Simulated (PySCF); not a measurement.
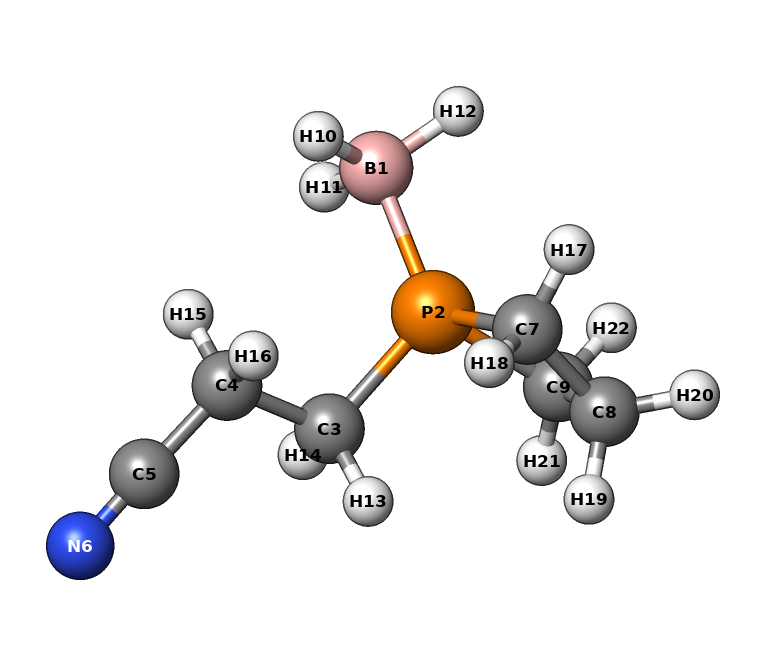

Every bond is drawn as one stick. The geometry was computed by an optimisation with GFN2-xTB. No frequency run is at hand to confirm it as a minimum. Level of theory: PBE0/pcSseg-1 (PySCF 2.14.0).

List the Mayer bond orders of B1–P2, P2–C3, P2–C7, P2–C9, C3–C4, C4–C5, C5–N6, C7–C8, C8–C9 (bonds between heavy atoms, one of each equivalent set).

```csv
bond,Mayer order,length (Å)
B1–P2,0.85,1.921
P2–C3,0.93,1.852
P2–C7,0.95,1.861
P2–C9,0.96,1.862
C3–C4,1.01,1.532
C4–C5,1.03,1.440
C5–N6,3.07,1.143
C7–C8,1.00,1.540
C8–C9,1.00,1.540
```

The geometry is semi-empirical. Around B, P such bond lengths and angles can be off by a tenth of an ångström or more and by several degrees, and values that hang on the shape move with them.

The PBE0/pcSseg-1 NMR shielding run behind this (22 atoms in its input) took 3 min of wall time on one thread (processor not recorded).
